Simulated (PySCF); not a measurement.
# MnI (septet): what the fields show

```xyz
2

Mn    0.0000    0.0000   -1.8159
I     0.0000    0.0000    0.7861
```

Theory: PBE0/x2c-TZVPPall, spin-free X2C-1e, Gaussian nucleus, at a bond length of 2.602 Å (PySCF).

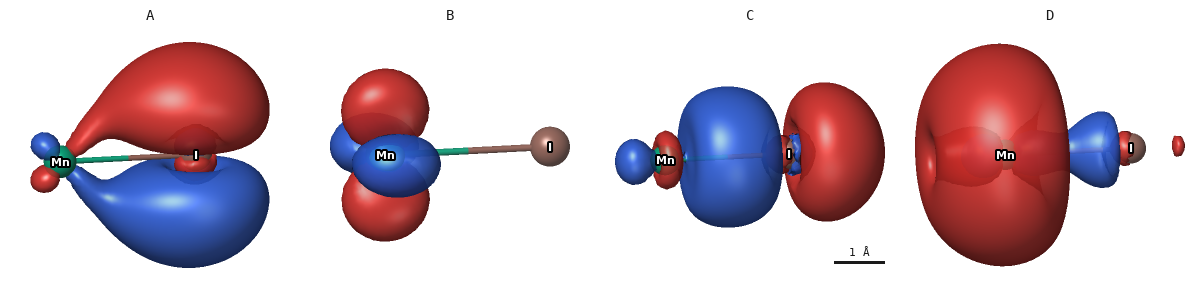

Figure 1. Four frontier β-spin orbitals, each drawn at the value that holds 80 % of its norm (red and blue are the two phases), in no order; of a degenerate pair one member is drawn.

Name the orbitals and rank them from lowest to highest energy.

Orbital C: σ, occupied in this spin, −8.50 eV; mainly on I (80 %).
Orbital A: π, occupied in this spin, −7.29 eV; almost wholly on I.
Orbital D: σ, empty in this spin, −2.56 eV; mainly on Mn (100 %).
Orbital B: δ, empty in this spin, −1.77 eV; almost wholly on Mn.

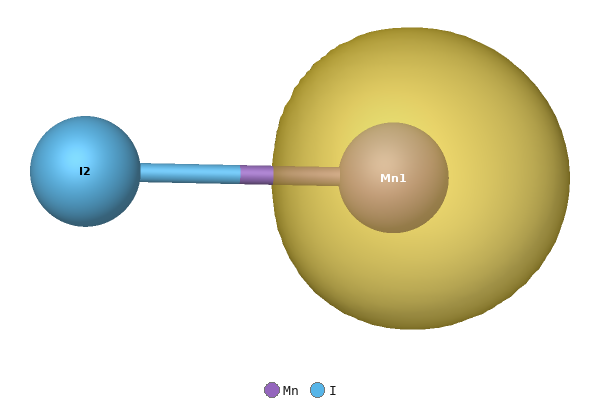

Figure 2. Isosurfaces of the spin density at +0.08 (yellow) and −0.08 e/Å³ (cyan), seen from one side.

Describe the spin distribution.

The unpaired spin (6 electrons) lies mostly on Mn1 (about 5.7) and I2 (about 0.3), in electrons by Hirshfeld's partition. Only one sign reaches the isovalue.

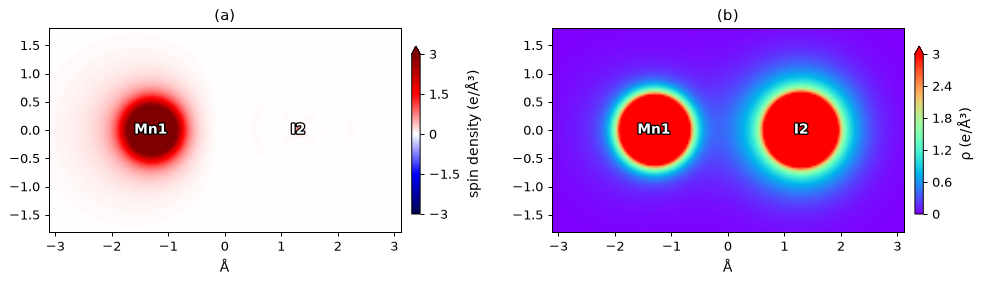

Figure 3. (a) spin density; (b) total electron density on a plane that holds the molecular axis.

Read the bonding off the picture.

- The section cuts through Mn and I sites.
- Mn–I (2.60 Å): ρ is about 0.45 e/Å³ halfway, with its minimum of 0.4 e/Å³ about 1.1 Å from Mn.
